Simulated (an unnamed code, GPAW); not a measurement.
# Geometry or basis: what sets the conductance of propane-1,3-diamine between two Au chains, part 2 of 4

How well does propane-1,3-diamine between two Au chains conduct once its atoms have relaxed, and how much do cheaper levels lose?

GPAW 26.7.0 and the unnamed code; unnamed-code plane waves; relaxation of the junction with the lead ends held; PAW set soft_1 (the session's first sound run).

So far: Set-up; Relaxing the atoms.

## 2. Relaxing the atoms (continued)

The steps of the relaxation:

```
step  energy less that of the first step (eV)  largest force component (eV/Å)
   1                                   0.0000                          3.4657
   2                                  -0.7088                          1.1194
   3                                  -0.9622                          0.6964
   4                                  -1.1632                          0.5126
   5                                  -1.3923                          0.5968
   6                                  -1.5531                          0.4817
   7                                  -1.6474                          0.3061
   8                                  -1.6905                          0.0820
   9                                  -1.6845                          0.4693
  10                                  -1.6986                          0.0451
  11                                  -1.7027                          0.0495
  12                                  -1.7074                          0.0359
  13                                  -1.7121                          0.0746
  14                                  -1.7167                          0.0812
  15                                  -1.7188                          0.0590
  16                                  -1.7197                          0.0492
  17                                  -1.7205                          0.0264
  18                                  -1.7205                          0.0264
```

Relaxation step 9 was tried and not accepted.

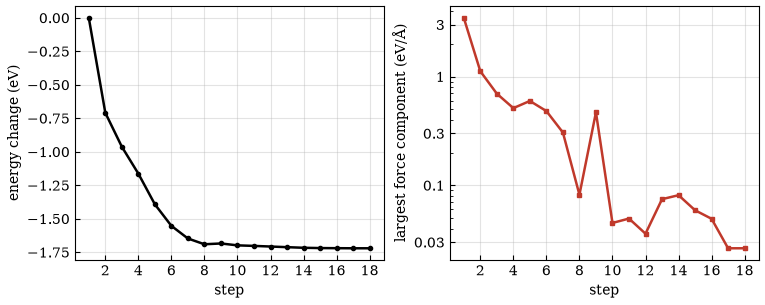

Energy and largest force along the relaxation.

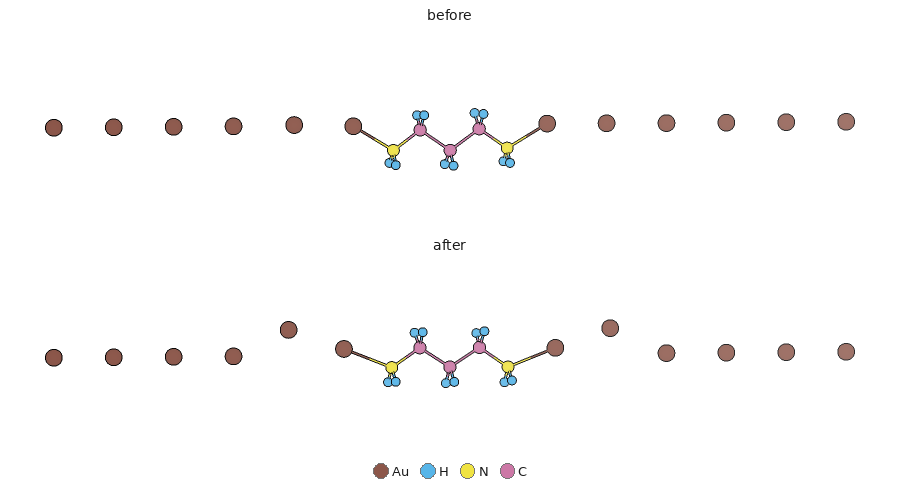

Before and after, at one scale.

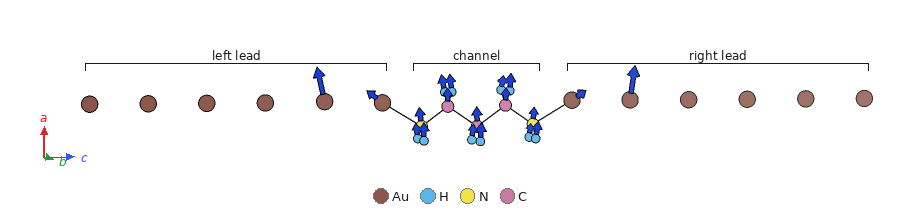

Displacements in the relaxation, exaggerated; the longest in the cell stands for 1.12 Å.

The atoms that moved most (Å):

```
atom     dx      dy      dz  length
Au23  1.059  -0.304   0.215   1.122
 Au5  1.076  -0.004  -0.242   1.103
 H14  0.593   0.058   0.023   0.597
  H8  0.572   0.046  -0.012   0.574
 C15  0.568  -0.070  -0.001   0.572
 H11  0.555  -0.059  -0.052   0.561
 H17  0.535  -0.151   0.069   0.560
  N9  0.550   0.003  -0.072   0.555
```

The relaxed structure:

```cif
data_structure
_symmetry_space_group_name_H-M 'P 1'
_symmetry_Int_Tables_number 1
_cell_length_a 9.9494
_cell_length_b 9.0000
_cell_length_c 36.9936
_cell_angle_alpha 90.000
_cell_angle_beta 90.000
_cell_angle_gamma 90.000
_cell_volume 3312.57
loop_
_atom_site_label
_atom_site_type_symbol
_atom_site_fract_x
_atom_site_fract_y
_atom_site_fract_z
_atom_site_occupancy
Au1 Au 0.50000 0.50000 0.03514 1
Au2 Au 0.50000 0.50000 0.10542 1
Au3 Au 0.50000 0.50000 0.17571 1
Au4 Au 0.50000 0.50000 0.24599 1
Au5 Au 0.61195 0.50219 0.31051 1
Au6 Au 0.52828 0.49985 0.37558 1
H7 H 0.38110 0.41229 0.43129 1
H8 H 0.38914 0.59398 0.43199 1
N9 N 0.44693 0.49980 0.43169 1
H10 H 0.59153 0.39145 0.46339 1
H11 H 0.60100 0.58722 0.46399 1
C12 C 0.53079 0.49314 0.46496 1
H13 H 0.37493 0.40353 0.49953 1
H14 H 0.38698 0.59944 0.50048 1
C15 C 0.44725 0.49649 0.50003 1
C16 C 0.53001 0.48739 0.53517 1
H17 H 0.60278 0.57892 0.53677 1
H18 H 0.58787 0.38356 0.53626 1
N19 N 0.44567 0.49374 0.56836 1
H20 H 0.39093 0.59014 0.56861 1
H21 H 0.37708 0.40890 0.56808 1
Au22 Au 0.52571 0.48228 0.62447 1
Au23 Au 0.60762 0.46436 0.68962 1
Au24 Au 0.50000 0.50000 0.75401 1
Au25 Au 0.50000 0.50000 0.82429 1
Au26 Au 0.50000 0.50000 0.89458 1
Au27 Au 0.50000 0.50000 0.96486 1
```

Numbers from this step:

```yaml
free_energy: -159480.6633 eV
smearing_term_ts: 0.3605 eV
symmetry_operations: 1
```

The relaxation lowered the energy of the cell by 1.72 eV.

## 3. Plane-wave reference (PBE)

Plane waves give the reference curve, free of the bias of atom-centred orbitals.

This step: unnamed-code plane waves; Landauer transmission by layers, zero bias; PAW set soft_1 (unnamed code).

The input, input.yaml:

```yaml
crystal:
  lattice:
    - [9.9493827941, 0.0, 0.0]
    - [0.0, 9.0, 0.0]
    - [0.0, 0.0, 36.9935562245]
  atoms:
    - { symbol: Au, position: [0.5, 0.5, 0.0351412552] }
    - { symbol: Au, position: [0.5, 0.5, 0.1054237656] }
    - { symbol: Au, position: [0.5, 0.5, 0.175706276] }
    - { symbol: Au, position: [0.5, 0.5, 0.2459887864] }
    - { symbol: Au, position: [0.6119466196, 0.5021902201, 0.3105080283] }
    - { symbol: Au, position: [0.5282804262, 0.4998549659, 0.375576228] }
    - { symbol: H, position: [0.3810993272, 0.4122875385, 0.4312877279] }
    - { symbol: H, position: [0.3891415853, 0.5939803448, 0.4319936921] }
    - { symbol: "N", position: [0.446932673, 0.4997971336, 0.431687585] }
    - { symbol: H, position: [0.5915292225, 0.391450915, 0.4633906423] }
    - { symbol: H, position: [0.601001148, 0.5872201484, 0.4639860629] }
    - { symbol: C, position: [0.5307877342, 0.4931399089, 0.4649618687] }
    - { symbol: H, position: [0.3749284786, 0.4035268139, 0.4995298555] }
    - { symbol: H, position: [0.3869754267, 0.5994356056, 0.5004798688] }
    - { symbol: C, position: [0.4472513865, 0.4964947465, 0.500030948] }
    - { symbol: C, position: [0.5300068817, 0.4873939585, 0.5351666518] }
    - { symbol: H, position: [0.6027810897, 0.5789217495, 0.5367652997] }
    - { symbol: H, position: [0.5878745169, 0.3835567707, 0.5362568308] }
    - { symbol: "N", position: [0.4456687752, 0.4937381021, 0.5683645833] }
    - { symbol: H, position: [0.3909265748, 0.5901353509, 0.5686074861] }
    - { symbol: H, position: [0.3770847774, 0.4088963863, 0.568079197] }
    - { symbol: Au, position: [0.5257083047, 0.4822802237, 0.6244651915] }
    - { symbol: Au, position: [0.6076204801, 0.4643561377, 0.6896207905] }
    - { symbol: Au, position: [0.5, 0.5, 0.7540112136] }
    - { symbol: Au, position: [0.5, 0.5, 0.824293724] }
    - { symbol: Au, position: [0.5, 0.5, 0.8945762344] }
    - { symbol: Au, position: [0.5, 0.5, 0.9648587448] }
kpoints:
  mp_grid: { grid: [1, 1, 2] }
hamiltonian:
  xc: pbe
  pseudopotentials: { kind: paw, paw: { folder: soft_1 } }
scf:
  occupations: { method: fermi_dirac, width: 0.1 }
output:
  transmission:
    leads: [[0, 1]]
    e_range: [-2, 2]
    de: 0.025
    kmesh: [1, 1]
    reduced_basis: true
  write_potential: true
  write_density: true
  volumetric_format: npy
```

Command:

```console
$ dft run input.yaml --threads 4 --pin off --max-ram 8192MiB --backend cpu --events-out ev --progress --plain --runs-dir out
```

Numbers of over 12 decimals in the logs are rounded to 6 here.

The program printed:

```text
[...]
Crystal: 27 atoms, lattice volume = 3312.567 Å³
Basis set: ecut = 420 eV, 64757 PW (Γ)
Bands: 157, of which v1, the nominal top of the filled ones, is band 130 counted from 1 (129 counted from 0)
Symmetry: 1 space group operations
[...]
k-points: 2
[...]
SCF iter   1: F=—  HF=-159489.139999 eV  |F-HF|=—  |Δ(HF+E_count)|=         —  Δρ=2.76e-2  dr2=2.76e1  ethr=3.10e-3  ⟨swp⟩=8.0  Hψ=1370  notcnv=0  defer=10
[...]
SCF iter  13: F=-159480.663167 eV  HF=-159480.663167 eV  |F-HF|=1.86e-9  |Δ(HF+E_count)|=   3.73e-8  Δρ=4.84e-7  dr2=1.94e-8  ethr=3.85e-11  ⟨swp⟩=21.5  Hψ=1693  notcnv=0
SCF 1 converged in 13 iterations: F = -159480.663167 eV  dr2 = 1.94e-8
[...]
transmission: 47 of 282 steps passed
transmission: 94 of 282 steps passed
[...]
transmission: 282 of 282 steps passed
WARN: The output density's exchange-correlation potential varies sharply where the density is thin. Do not read a vacuum level from v_tot or v_xc, or from such a field of the output density. On a cell that repeats whose density bears no net charge and no dipole along the vacuum's axis use v_es (v_loc + v_h of the components); under efield.dipole_correction with no amplitude use v_es + v_field, which holds any externa [...]
SCF converged after 13 iterations
Free energy (F): -159480.663167 eV
[...]
Internal energy: -159480.302646 eV  (E = F + TS)
E sigma→0 (E₀):  -159480.482907 eV
Entropy (-TS):   -0.360521 eV (-13.353 meV/atom)
Fermi energy:    -3.598362 eV
[...]
--- Band table (eV) ---
  k-point 0: bands = [... 126 lower, -4.0028, -3.8689, -3.8215, -3.8047, -3.5307, -2.7582, -1.9804, -1.3124, ... 23 higher]
  k-point 1: bands = [... 126 lower, -4.0122, -3.8705, -3.8223, -3.8046, -3.5151, -2.7835, -1.9260, -1.4861, ... 23 higher]
--- Transmission ---
  basis      : 795 plane waves across, 47 finite elements along
  points     : 1, standing for a mesh of 1 x 1
  filling    : by the input's occupations and mesh, since the crystals that have channels conduct as metals do. If one of these is a semiconductor, that mesh has misplaced its level
  energies   : 161 from -2.000000 to 2.000000 eV about the Fermi level, 0.025000 eV apart; the leads are filled to 0.000000 eV, and channels, transmission and decay are at 0.000000 eV
  crystal 0  : Au1, at the sites [0, 1], period 2.6000 Å, over 20.80 Å; its Hamiltonian steps by up to 32.4 meV: too much for a lead, lay more layers or, if its atoms are ordered, name the step of that order
    offset         : up to 0.0000 Å between an atom of the period and one for which it stands
    filled         : 103.1 meV over the level at which it is neutral
    channels       : 1.000000e0 a spin
    conductance    : 8.8523e13 S/m² at 300 K; may be off by some 0.0 % by where its bands' edges are placed, 73.4 % from the distance to neutral
  junction   : crystal 0 to crystal 0, 0.70 to 35.09 Å
    transmission   : 1.768374e-3 a spin
    error estimate : 8.291984e-8 a spin from the reduction of the transverse basis, at the most 1.260818e-4 at -1.450000 eV
    conductance    : 1.5414e11 S/m² at 300 K (1.5433e11 on every other energy)
    error estimate : 0.1 % from the energy spacing and 0.0 % from band edges of the leads and from resonances (wavevectors taken as independent; lower de), 0.0 % from the reduction of the transverse basis, 6.8 % from the steps of its leads' Hamiltonians or their offsets (lay more layers), 19.6 % from the distance to neutral
    resistance     : 6.4764e0 Ω µm² beyond half of each lead's own
```

Run time: 1.9 min. Hardware: 4 threads of Intel Xeon Platinum 8375C at 2.90GHz (Ice Lake), shared host; peak memory 5 GiB.

The column dr2 measures how far the density is from self-consistency, as an energy; F and HF (Harris–Foulkes) agree once it is small.

This step gave:

| Quantity | Value |
| --- | --- |
| free energy | -159480.6632 eV |
| lead level | 0 eV from the Fermi level |
| transmission at the Fermi level (one spin) | 0.001768 |
| open channels of the lead at the Fermi level (one spin) | 1 |
| step of the potential along the lead | 32.4 meV |
| offset of the lead | 0 Å |
| filling of the lead less its bulk value, in size | 103.1 meV |
| conductance | 0.001781 G₀ |

One spin. Table of transmission, zone mean by energy, zero at the Fermi level:

```
energy (eV)  transmission, zone mean
     -2.000                   0.0256
     -1.800                   0.0358
     -1.775                   0.0387
     -1.600                   0.0115
     -1.450                    0.102
     -1.400                   0.0322
     -1.200                  0.00715
     -1.125                    0.115
     -1.000                  0.00739
     -0.800                  0.00336
     -0.600                  0.00248
     -0.400                  0.00219
     -0.200                  0.00298
      0.000                  0.00177
      0.200                  0.00157
      0.400                  0.00158
      0.600                  0.00175
      0.800                  0.00211
      1.000                  0.00276
      1.200                  0.00397
      1.400                  0.00639
      1.600                   0.0120
      1.800                   0.0284
      2.000                   0.0968
```

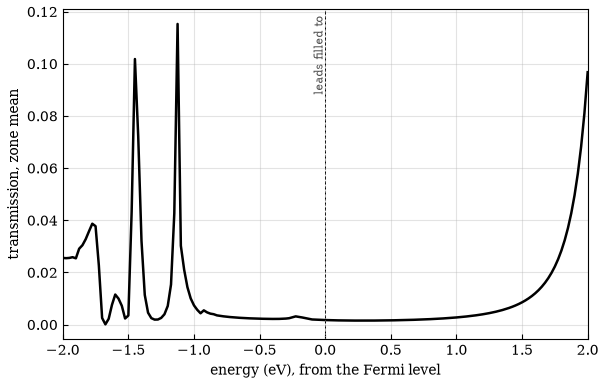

Transmission, zone mean, plotted against energy.

One spin. Open channels, zone mean against energy, zero at the Fermi level:

```
energy (eV)  open channels, zone mean
     -2.000                         3
     -1.800                         3
     -1.600                         3
     -1.400                         5
     -1.200                         5
     -1.000                         6
     -0.800                         4
     -0.600                         4
     -0.400                         4
     -0.200                         3
      0.000                         1
      0.200                         1
      0.400                         1
      0.600                         1
      0.800                         1
      1.000                         1
      1.200                         1
      1.400                         1
      1.600                         1
      1.800                         1
      2.000                         1
```

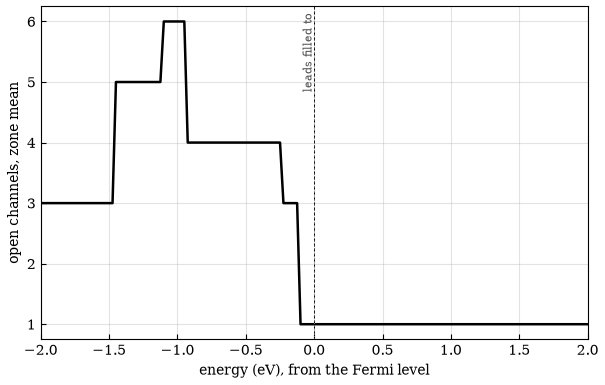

Open channels, zone mean against energy.

Crystal 0, spin -, k parallel (0, 0); distinct values, listed up to 1.5 1/Å. Table of Im kz of the slowest decaying states by energy, zero at the Fermi level:

```
energy (eV)  decay 1 (Å⁻¹)  decay 2 (Å⁻¹)  decay 3 (Å⁻¹)  decay 4 (Å⁻¹)
    -2.0000          0.620          0.706          0.706           1.43
    -1.7500          0.529          0.538          0.538           1.41
    -1.5000          0.196          0.197          0.415           1.39
    -1.2500          0.246           1.37           1.38           1.38
    -1.0000           1.34           1.36           1.36           1.46
    -0.7500          0.409          0.409           1.32           1.33
    -0.5000          0.594          0.594           1.30           1.31
    -0.2500          0.708          0.708           1.27           1.28
     0.0000          0.122          0.124          0.254          0.791
     0.2500          0.210          0.211          0.361          0.855
     0.5000          0.263          0.263          0.439          0.908
     0.7500          0.300          0.300          0.501          0.951
     1.0000          0.326          0.327          0.551          0.988
     1.2500          0.345          0.346          0.592           1.02
     1.5000          0.358          0.359          0.628           1.05
     1.7500          0.366          0.367          0.658           1.05
     2.0000          0.368          0.369          0.684           1.02
```

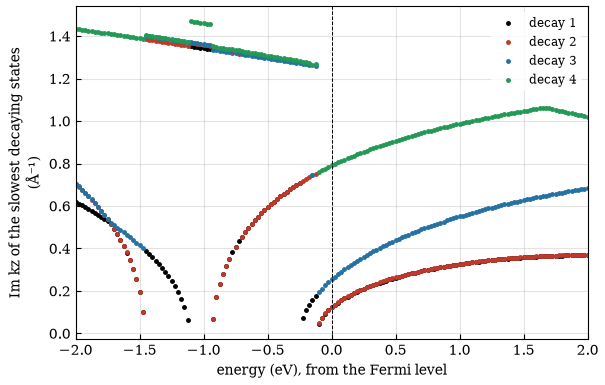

Im kz of the slowest decaying states, plotted against energy.

Crystal 0, spin -, k parallel (0, 0). Table of Re kz of states that move upwards by energy, zero at the Fermi level:

```
energy (eV)  channel 1 (Å⁻¹)  channel 2 (Å⁻¹)  channel 3 (Å⁻¹)  channel 4 (Å⁻¹)  channel 5 (Å⁻¹)  channel 6 (Å⁻¹)
     -2.000           -0.693           -0.692            0.643                -                -                -
     -1.500           -0.539           -0.539            0.715                -                -                -
     -1.000           -0.397           -0.396            0.231            0.805            0.930            0.930
     -0.500           -0.243           -0.242            0.526            0.958                -                -
      0.000            0.675                -                -                -                -                -
      0.500            0.765                -                -                -                -                -
      1.000            0.829                -                -                -                -                -
      1.500            0.883                -                -                -                -                -
      2.000            0.932                -                -                -                -                -
```

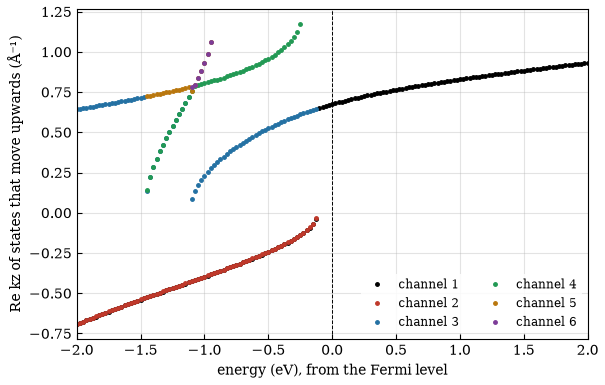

Re kz of states that move upwards against energy.

The electrostatic potential energy of an electron (with the applied field's), less the Fermi level, planar mean oscillates, so the rows of the table below give means over windows of 2.37 Å about each position, cut where the curve ends. Its first 14 maxima inside the range that stand out by 2 % of the span (Å: eV): 2.7: 6.04, 5.2: 5.97, 7.7: 5.85, 10.2: 5.32, 12.6: 4.87, 14.9: 3.73, 16.6: 2.53, 17.9: 2.49, 19.1: 2.49, 20.4: 2.53, 22.0: 3.73, 24.4: 4.87, 26.8: 5.31, 29.3: 5.85. Its first 14 minima: 1.3: 4.62, 3.8: 4.59, 6.5: 4.52, 9.2: 4.23, 11.5: 3.81, 14.1: 2.97, 16.0: 2.02, 17.2: 1.66, 18.5: 1.62, 19.8: 1.66, 21.0: 2.02, 22.9: 2.97, 25.5: 3.81, 27.8: 4.22.

The electrostatic potential energy of an electron (with the applied field's), less the Fermi level, planar mean by z; means over each step:

```
z (Å)  electrostatic potential energy of an electron (with the applied field's), less the Fermi level, planar mean (eV)
 1.19                                                                                                              5.28
 3.56                                                                                                              5.26
 5.93                                                                                                              5.24
 8.29                                                                                                              5.09
10.67                                                                                                              4.58
13.04                                                                                                              4.01
15.41                                                                                                              2.95
17.77                                                                                                              2.05
20.14                                                                                                              2.19
22.52                                                                                                              3.32
24.89                                                                                                              4.30
27.25                                                                                                              4.74
29.62                                                                                                              5.21
32.00                                                                                                              5.34
34.37                                                                                                              5.40
36.74                                                                                                              5.19
```

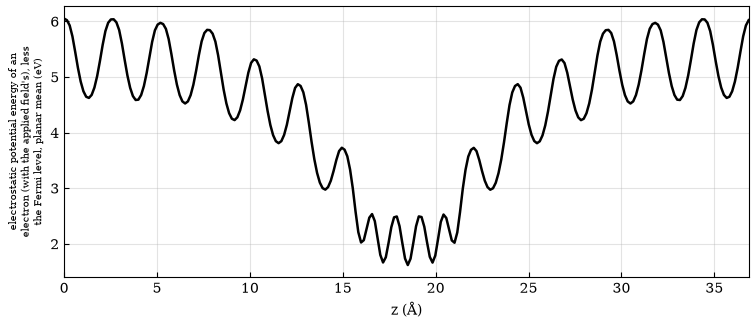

Electrostatic potential energy of an electron (with the applied field's), less the Fermi level, planar mean, plotted against z.

The valence density, planar mean oscillates, so the rows of the table below give means over windows of 2.44 Å about each position, cut where the curve ends. Its first 14 maxima inside the range that stand out by 2 % of the span (Å: e/Å³): 1.3: 0.192, 3.8: 0.191, 6.5: 0.193, 9.0: 0.190, 11.5: 0.192, 13.9: 0.193, 16.0: 0.0768, 17.2: 0.0635, 18.5: 0.0631, 19.8: 0.0635, 21.0: 0.0768, 23.1: 0.193, 25.5: 0.192, 28.0: 0.190. Its first 14 minima: 2.7: 0.0140, 5.2: 0.0136, 7.8: 0.0142, 10.4: 0.0178, 12.7: 0.0191, 15.1: 0.0182, 16.6: 0.0450, 17.9: 0.0405, 19.1: 0.0403, 20.4: 0.0452, 21.9: 0.0182, 24.3: 0.0190, 26.6: 0.0180, 29.2: 0.0142.

The valence density, planar mean by z; means over each step:

```
z (Å)  valence density, planar mean (e/Å³)
 1.22                               0.0860
 3.66                               0.0859
 6.10                               0.0853
 8.54                               0.0846
10.98                               0.0880
13.42                               0.0885
15.86                               0.0468
18.30                               0.0502
20.74                               0.0522
23.18                               0.0877
25.62                               0.0877
28.06                               0.0865
30.50                               0.0862
32.94                               0.0859
35.38                               0.0856
```

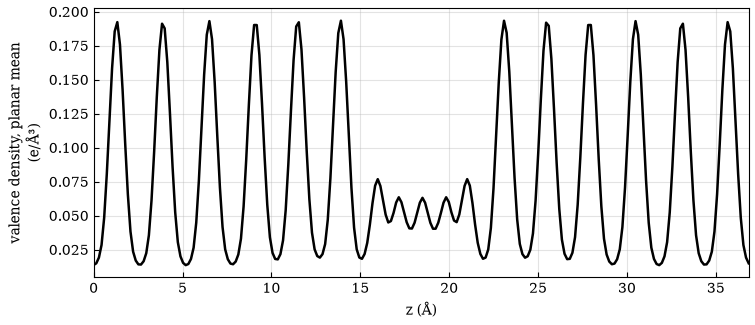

Valence density, planar mean, plotted against z.

The largest of the program's own error estimates on the conductance is 20 %. T at the Fermi level is 0.00177; the potential still steps by 32.4 meV from one lead period to the next, more than the program accepts for a lead, so the cell is too short for a firm reference, and the program's own error estimates apply.

(Continued in part 3 of 4.)

[Logs are printed without paths, hosts, clocks, repeated set-up lines and the standing remarks that a program may print on its own settings, such as how far it seeks lower states.]

[Hosts, paths, dates, database ids (printed as entryN), source tags and the programs' standing remarks are cut or masked in the printed files.]
